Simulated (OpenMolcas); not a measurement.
**MgH2O2 (SMILES [OH][Mg][OH]): CCSD(T)/ANO-L-VDZP**

What is the vertical singlet–triplet gap of MgH2O2 at CCSD(T)/ANO-L-VDZP? 

The calculation is run with OpenMolcas 26.06.

## Step 1: The molecule

MgH2O2: 5 atoms, total charge 0, spin state singlet. As SMILES, `[OH][Mg][OH]`. Geometry: a GFN2-xTB relaxation, a rough one for these elements and not checked as a minimum.

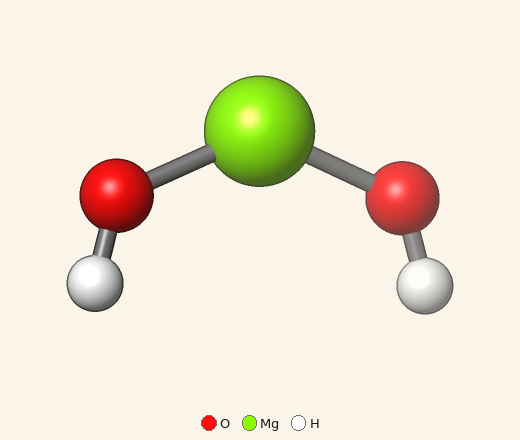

The structure, seen from a chosen angle (oxygen red, magnesium green, hydrogen white).

## Step 2: The energy at CCSD(T)/ANO-L-VDZP

job.inp

```
&GATEWAY
Coord
5
angstrom
O       -1.437470      -0.280920      -0.623910
Mg       0.067690      -0.917820      -0.080860
O        1.473530      -0.177550       0.588660
H       -1.734150       0.624210      -0.608330
H        1.630390       0.752070       0.724440
Basis=ANO-L-VDZP
Group=NoSym
&SEWARD
&SCF
PrOrbitals=0
&RASSCF
FileOrb=$Project.ScfOrb
Spin=1
Nactel=0 0 0
Inactive=15
Ras2=0
OutOrbitals=Canonical
OrbListing=Nothing
&MOTRA
JobIph
Frozen=3
&CCSDT
CCT
Triples=2
Iterations=50
Extrapolation=5 4
```

Launch:

```sh
export MOLCAS_MEM=1860
pymolcas job.inp > job.log
```

The log of the run:

```text
--- Start Module: gateway ---
[...]
--- Stop Module: gateway /rc=_RC_ALL_IS_WELL_ ---
[...]
      Basis functions           56
[...]
       Convergence after  11 Iterations
[...]
::    Total SCF energy                               -350.6173773045
[...]
      Total spin, S                                     0.0000000000
[...]
      Number of active orbitals                  0
[...]
      Spin quantum number                      0.0
[...]
      Active orbitals                            0
[...]
      Number of CSFs                             1
[...]
      Number of root(s) required                 1
[...]
      Convergence after  4 iterations
[...]
      Natural orbitals and occupation numbers for root  1
      ************************************************************************************************************************
      *                                                    Final results                                                     *
      ************************************************************************************************************************
[...]
::    RASSCF root number  1 Total energy:   -350.61737730
[...]
      Total electronic charge=   30.000000
      Total            charge=   -0.000000
[...]
      Dipole Moment (debye):
      Origin of the operator (angstrom)=    0.0361   -0.4821   -0.0411
                   X=  1.3624E-01               Y= -2.0983E+00               Z= -2.1834E-01           Total=  2.1141E+00
      Quadrupole Moment (debye*angstrom):
[...]
--- Start Module: motra ---
[...]
      *** WARNING: Default frozen orbitals is overwritten by user input.
      *** Default values:   4
[...]
--- Stop Module: motra /rc=_RC_ALL_IS_WELL_ ---
--- Start Module: ccsdt ---
[...]
      Convergence after                    13  Iterations
      Total energy (diff) :    -351.06393393      -0.00000003
[...]
 METHOD                       : CCSD+T(CCSD)+<T3(1)WT1> = CCSD(T)
[...]
       CCSD     =      -351.0639339257044
[...]
--- Stop Module: ccsdt /rc=_RC_ALL_IS_WELL_ ---
[...]
```

Wall time 14 s (1 thread of Arm Neoverse V1, shared host); peak memory 0.39 GiB.

## Step 3: The triplet at the same level

job.input

```
>>> EXPORT MOLCAS_PRINT=2

&gateway
 coord
 5
 angstrom
 O       -1.437470      -0.280920      -0.623910
 Mg       0.067690      -0.917820      -0.080860
 O        1.473530      -0.177550       0.588660
 H       -1.734150       0.624210      -0.608330
 H        1.630390       0.752070       0.724440
 basis=ANO-L-VDZP
 group=NoSym

&seward

&scf
 uhf
 spin=3
 prorbitals=0

&rasscf
 fileorb=$Project.UnaOrb
 spin=3
 nactel=2 0 0
 inactive=14
 ras2=2
 outorbitals=Canonical
 orblisting=Nothing

&motra
 jobiph
 frozen=3

&ccsdt
 cct
 triples=3
 iterations=50
 extrapolation=5 4
```

Launch:

```sh
export MOLCAS_MEM=1860
pymolcas job.input > job.log
```

The log of the run:

```text
--- Start Module: gateway ---
[...]
--- Stop Module: gateway /rc=_RC_ALL_IS_WELL_ ---
[...]
      Basis functions           56
[...]
       Convergence after  33 Iterations
[...]
::    Total SCF energy                               -350.4756120859
[...]
      Total spin, S                                     1.0018516703
[...]
      Number of active orbitals                  2
[...]
      Spin quantum number                      1.0
[...]
      Active orbitals                            2
[...]
      Number of CSFs                             1
[...]
      Number of root(s) required                 1
[...]
      Convergence after  9 iterations
[...]
      printout of CI-coefficients larger than  0.05 for root  1
      energy=    -350.471165
      conf/sym  11     Coeff  Weight
             1  uu   1.00000 1.00000
      Natural orbitals and occupation numbers for root  1
      sym 1:   1.000000   1.000000
      ************************************************************************************************************************
      *                                                    Final results                                                     *
[...]
::    RASSCF root number  1 Total energy:   -350.47116473
[...]
      Total electronic charge=   30.000000
      Total            charge=   -0.000000
[...]
      Dipole Moment (debye):
      Origin of the operator (angstrom)=    0.0361   -0.4821   -0.0411
                   X=  3.9475E+00               Y=  4.9359E+00               Z=  2.2325E+00           Total=  6.7029E+00
      Quadrupole Moment (debye*angstrom):
[...]
--- Start Module: motra ---
[...]
      *** WARNING: Default frozen orbitals is overwritten by user input.
      *** Default values:   4
[...]
--- Stop Module: motra /rc=_RC_ALL_IS_WELL_ ---
--- Start Module: ccsdt ---
[...]
      Convergence after                    35  Iterations
      Total energy (diff) :    -350.87811823      -0.00000008
[...]
 METHOD                       : CCSD+T(CCSD)+<T3(1)WT1>+<T3(1)UT2> = CCSD(T)
[...]
       CCSD     =      -350.8781182324618
[...]
--- Stop Module: ccsdt /rc=_RC_ALL_IS_WELL_ ---
[...]
```

It took 25 s on 1 thread of Arm Neoverse V1, shared host; peak memory 0.39 GiB.

## Step 4: Summary of results

At CCSD(T)/ANO-L-VDZP, 3 core orbitals frozen:

```
                                            quantity          value
                               singlet: total energy  -351.07279 Eh
         singlet: dipole moment (mean-field density)         2.11 D
        singlet: HOMO energy (Hartree–Fock orbitals)      -11.99 eV
        singlet: LUMO energy (Hartree–Fock orbitals)        0.07 eV
      singlet: HOMO–LUMO gap (Hartree–Fock orbitals)       12.05 eV
singlet: correlation energy (3 core orbitals frozen)     -455.4 mEh
                             singlet: (T) correction      -8.85 mEh
                               triplet: total energy  -350.88666 Eh
                             triplet: (T) correction      -8.54 mEh
    vertical energy of the triplet above the singlet       5.065 eV
```

What this shows: At this shape the triplet lies 5.06 eV (117 kcal/mol) above the singlet. The triples (singlet) make up 1.9 % of the correlation energy.
